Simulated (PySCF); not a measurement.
## Run report: InHF, energy and gradient calculation (part 2 of 2)

InHF, multiplicity 2, SMILES [F][InH]; TPSS/def2-TZVP, UKS, core potentials def2-svp (PySCF 2.14.0). The geometry comes from this level: PBE0-D4/def2-TZVP.

Geometry of the input (Å):
```
F  1.0884  0.9895  0.6943
In -0.5225  0.3551  -0.2448
H  -0.5769  -1.4094  -0.4628
```

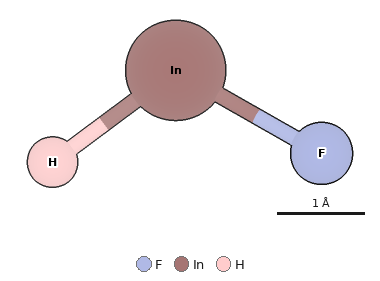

The structure as given in the input (ball-and-stick view, seen on its broad side). Sticks mark near contacts.

### Output, continued
```
MO #62  energy= 2.35678337342316   | 2.36721637102483   occ= 0 | 0
MO #63  energy= 2.50139554043083   | 2.51305079505394   occ= 0 | 0
MO #64  energy= 2.65747744092811   | 2.69335401186015   occ= 0 | 0
MO #65  energy= 2.92162600041327   | 2.94611477864128   occ= 0 | 0
MO #66  energy= 3.21742005310051   | 3.21963029717436   occ= 0 | 0
MO #67  energy= 3.22423338447908   | 3.22924080744667   occ= 0 | 0
MO #68  energy= 3.48182285223028   | 3.48951503637568   occ= 0 | 0
MO #69  energy= 3.91622067064441   | 3.92139974953103   occ= 0 | 0
MO #70  energy= 6.92310839564388   | 6.92831790184533   occ= 0 | 0
MO #71  energy= 6.92439921109647   | 6.92966835297307   occ= 0 | 0
MO #72  energy= 6.92971524244629   | 6.93392942740081   occ= 0 | 0
MO #73  energy= 6.93129711809509   | 6.93461351772814   occ= 0 | 0
MO #74  energy= 6.93138995848802   | 6.93528267289168   occ= 0 | 0
MO #75  energy= 6.93429238401252   | 6.93995273070072   occ= 0 | 0
MO #76  energy= 6.94253069245498   | 6.94825710198957   occ= 0 | 0
MO #77  energy= 8.26312221838634   | 8.26801768070947   occ= 0 | 0
MO #78  energy= 8.26530571914827   | 8.27021717344276   occ= 0 | 0
MO #79  energy= 8.38656609922804   | 8.39355256493374   occ= 0 | 0
MO #80  energy= 8.39990448566139   | 8.40925802250264   occ= 0 | 0
MO #81  energy= 8.65399700212317   | 8.66289138953947   occ= 0 | 0
MO #82  energy= 37.5898197767475   | 37.5905506710636   occ= 0 | 0
MO #83  energy= 38.6776719250989   | 38.678977892097    occ= 0 | 0
MO #84  energy= 38.7952218768606   | 38.7963580373091   occ= 0 | 0
MO #85  energy= 38.9180829739855   | 38.9179594505586   occ= 0 | 0
MO #86  energy= 56.7103018382778   | 56.7134663339284   occ= 0 | 0
MO #87  energy= 125.039151665353   | 125.04028047694    occ= 0 | 0

To work with the spin densities directly, `use mulliken_meta_spin()` only printing them here.

 ** Mulliken spin pop alpha/beta on meta-lowdin orthogonal AOs **
 ** Mulliken Spin Density (per AO)  **
spin_pop of  0 F 1s       -0.00000
spin_pop of  0 F 2s        0.00468
spin_pop of  0 F 3s        0.00523
spin_pop of  0 F 4s        0.00108
spin_pop of  0 F 5s        0.00000
spin_pop of  0 F 2px       0.05321
spin_pop of  0 F 2py       0.00044
spin_pop of  0 F 2pz       0.01270
spin_pop of  0 F 3px       0.00084
spin_pop of  0 F 3py       0.00330
spin_pop of  0 F 3pz       0.00043
spin_pop of  0 F 4px       0.00010
spin_pop of  0 F 4py       0.00021
spin_pop of  0 F 4pz       0.00002
spin_pop of  0 F 3dxy      0.00020
spin_pop of  0 F 3dyz      0.00007
spin_pop of  0 F 3dz^2     0.00001
spin_pop of  0 F 3dxz      0.00003
spin_pop of  0 F 3dx2-y2   -0.00001
spin_pop of  0 F 4dxy      0.00010
spin_pop of  0 F 4dyz      0.00004
spin_pop of  0 F 4dz^2     0.00000
spin_pop of  0 F 4dxz      0.00000
spin_pop of  0 F 4dx2-y2   -0.00000
spin_pop of  0 F 4f-3      0.00000
spin_pop of  0 F 4f-2      0.00000
spin_pop of  0 F 4f-1     -0.00000
spin_pop of  0 F 4f+0      0.00000
spin_pop of  0 F 4f+1      0.00000
spin_pop of  0 F 4f+2      0.00000
spin_pop of  0 F 4f+3      0.00000
spin_pop of  1 In 4s        0.00019
spin_pop of  1 In 5s        0.34459
spin_pop of  1 In 6s        0.00405
spin_pop of  1 In 7s        0.00065
spin_pop of  1 In 8s        0.00008
spin_pop of  1 In 9s        0.00056
spin_pop of  1 In 4px       0.00000
spin_pop of  1 In 4py       0.00080
spin_pop of  1 In 4pz       0.00142
spin_pop of  1 In 5px       0.00067
spin_pop of  1 In 5py       0.00004
spin_pop of  1 In 5pz       0.00017
spin_pop of  1 In 6px       0.00034
spin_pop of  1 In 6py       0.06430
spin_pop of  1 In 6pz       0.06144
spin_pop of  1 In 7px       0.01255
spin_pop of  1 In 7py       0.00145
spin_pop of  1 In 7pz       0.00295
spin_pop of  1 In 8px       0.00026
spin_pop of  1 In 8py       0.00020
spin_pop of  1 In 8pz       0.00006
spin_pop of  1 In 4dxy     -0.00196
spin_pop of  1 In 4dyz     -0.00097
spin_pop of  1 In 4dz^2    -0.00290
spin_pop of  1 In 4dxz     -0.00438
spin_pop of  1 In 4dx2-y2    0.00037
spin_pop of  1 In 5dxy      0.00178
spin_pop of  1 In 5dyz      0.00160
spin_pop of  1 In 5dz^2     0.00119
spin_pop of  1 In 5dxz      0.00227
spin_pop of  1 In 5dx2-y2    0.00021
spin_pop of  1 In 6dxy      0.00302
spin_pop of  1 In 6dyz      0.00498
spin_pop of  1 In 6dz^2     0.00439
spin_pop of  1 In 6dxz      0.00601
spin_pop of  1 In 6dx2-y2    0.00057
spin_pop of  1 In 4f-3      0.00007
spin_pop of  1 In 4f-2      0.00001
spin_pop of  1 In 4f-1      0.00002
spin_pop of  1 In 4f+0      0.00000
spin_pop of  1 In 4f+1      0.00000
spin_pop of  1 In 4f+2      0.00002
spin_pop of  1 In 4f+3      0.00000
spin_pop of  1 In 5f-3      0.00125
spin_pop of  1 In 5f-2     -0.00006
spin_pop of  1 In 5f-1      0.00061
spin_pop of  1 In 5f+0      0.00000
spin_pop of  1 In 5f+1      0.00003
spin_pop of  1 In 5f+2      0.00096
spin_pop of  1 In 5f+3      0.00046
spin_pop of  2 H 1s        0.37632
spin_pop of  2 H 2s        0.01783
spin_pop of  2 H 3s        0.00584
spin_pop of  2 H 2px       0.00033
spin_pop of  2 H 2py       0.00041
spin_pop of  2 H 2pz       0.00023
 ** Mulliken Spin Density (per atom)  **
spin density of  0 F =      0.08269
spin density of  1 In =      0.51635
spin density of  2 H =      0.40096
 ** Mulliken pop alpha/beta on meta-lowdin orthogonal AOs **
 ** Mulliken pop       alpha | beta **
pop of  0 F 1s        0.99999 | 0.99999
pop of  0 F 2s        0.99565 | 0.99097
pop of  0 F 3s        0.01029 | 0.00505
pop of  0 F 4s        0.00250 | 0.00141
pop of  0 F 5s        0.00009 | 0.00009
pop of  0 F 2px       0.96303 | 0.90982
pop of  0 F 2py       0.98173 | 0.98129
pop of  0 F 2pz       0.97059 | 0.95789
pop of  0 F 3px       0.00813 | 0.00729
pop of  0 F 3py       0.00716 | 0.00387
pop of  0 F 3pz       0.00491 | 0.00447
pop of  0 F 4px       0.00150 | 0.00141
pop of  0 F 4py       0.00048 | 0.00027
pop of  0 F 4pz       0.00054 | 0.00052
pop of  0 F 3dxy      0.00231 | 0.00211
pop of  0 F 3dyz      0.00090 | 0.00083
pop of  0 F 3dz^2     0.00119 | 0.00118
pop of  0 F 3dxz      0.00216 | 0.00213
pop of  0 F 3dx2-y2    0.00159 | 0.00159
pop of  0 F 4dxy      0.00110 | 0.00099
pop of  0 F 4dyz      0.00043 | 0.00039
pop of  0 F 4dz^2     0.00060 | 0.00060
pop of  0 F 4dxz      0.00090 | 0.00090
pop of  0 F 4dx2-y2    0.00072 | 0.00072
pop of  0 F 4f-3      0.00009 | 0.00009
pop of  0 F 4f-2      0.00009 | 0.00009
pop of  0 F 4f-1      0.00002 | 0.00002
pop of  0 F 4f+0      0.00004 | 0.00004
pop of  0 F 4f+1      0.00011 | 0.00011
pop of  0 F 4f+2      0.00004 | 0.00004
pop of  0 F 4f+3      0.00006 | 0.00006
pop of  1 In 4s        0.90418 | 0.90399
pop of  1 In 5s        0.89698 | 0.55239
pop of  1 In 6s        0.01088 | 0.00683
pop of  1 In 7s        0.02814 | 0.02749
pop of  1 In 8s        0.00939 | 0.00931
pop of  1 In 9s        0.06133 | 0.06076
pop of  1 In 4px       0.00348 | 0.00348
pop of  1 In 4py       0.12799 | 0.12718
pop of  1 In 4pz       0.12914 | 0.12773
pop of  1 In 5px       0.86242 | 0.86175
pop of  1 In 5py       0.87325 | 0.87321
pop of  1 In 5pz       0.87276 | 0.87258
pop of  1 In 6px       0.07217 | 0.07183
pop of  1 In 6py       0.08240 | 0.01810
pop of  1 In 6pz       0.09028 | 0.02884
pop of  1 In 7px       0.04669 | 0.03415
pop of  1 In 7py       0.00603 | 0.00458
pop of  1 In 7pz       0.00981 | 0.00686
pop of  1 In 8px       0.04608 | 0.04582
pop of  1 In 8py       0.00035 | 0.00015
pop of  1 In 8pz       0.00015 | 0.00008
pop of  1 In 4dxy      0.67367 | 0.67563
pop of  1 In 4dyz      0.67416 | 0.67513
pop of  1 In 4dz^2     0.68260 | 0.68550
pop of  1 In 4dxz      0.67987 | 0.68425
pop of  1 In 4dx2-y2    0.99923 | 0.99887
pop of  1 In 5dxy      0.18746 | 0.18568
pop of  1 In 5dyz      0.18215 | 0.18055
pop of  1 In 5dz^2     0.17555 | 0.17437
pop of  1 In 5dxz      0.16224 | 0.15997
pop of  1 In 5dx2-y2    0.00161 | 0.00140
pop of  1 In 6dxy      0.13452 | 0.13150
pop of  1 In 6dyz      0.13513 | 0.13015
pop of  1 In 6dz^2     0.13047 | 0.12607
pop of  1 In 6dxz      0.13238 | 0.12637
pop of  1 In 6dx2-y2    0.00165 | 0.00108
pop of  1 In 4f-3      0.00020 | 0.00013
pop of  1 In 4f-2      0.00012 | 0.00011
pop of  1 In 4f-1      0.00006 | 0.00004
pop of  1 In 4f+0      0.00007 | 0.00007
pop of  1 In 4f+1      0.00013 | 0.00012
pop of  1 In 4f+2      0.00013 | 0.00011
pop of  1 In 4f+3      0.00010 | 0.00010
pop of  1 In 5f-3      0.00216 | 0.00092
pop of  1 In 5f-2      0.00032 | 0.00039
pop of  1 In 5f-1      0.00095 | 0.00035
pop of  1 In 5f+0      0.00023 | 0.00023
pop of  1 In 5f+1      0.00029 | 0.00026
pop of  1 In 5f+2      0.00124 | 0.00027
pop of  1 In 5f+3      0.00068 | 0.00022
pop of  2 H 1s        0.88991 | 0.51359
pop of  2 H 2s        0.02936 | 0.01153
pop of  2 H 3s        0.00824 | 0.00240
pop of  2 H 2px       0.00053 | 0.00019
pop of  2 H 2py       0.01812 | 0.01771
pop of  2 H 2pz       0.00165 | 0.00142
In total            16.00000 | 15.00000
 ** Mulliken atomic charges   ( Nelec_alpha | Nelec_beta ) **
charge of  0F =     -0.83516  (     4.95892      4.87624 )
charge of  1In =      1.32980  (    10.09328      9.57693 )
charge of  2H =     -0.49463  (     0.94780      0.54684 )
Dipole moment(X, Y, Z, Debye): -2.34371, -0.51920, -1.32315
```

### Key numbers

| quantity | value |
| --- | --- |
| outcome | converged |
| total energy | −290.549592 hartree |
| basis functions | 87 |
| largest force | 0.342 eV/Å |
| ⟨S²⟩ | 0.756 |
| dipole moment | 2.74 D |
| hardware | 1 thread of Arm Neoverse V1, 24 GiB of memory available, shared host |
| wall time | 47 s |
| peak memory | 0.86 GiB |

### Remarks

Also noted for this run: the logged alpha LUMO, the gap or both are in doubt.
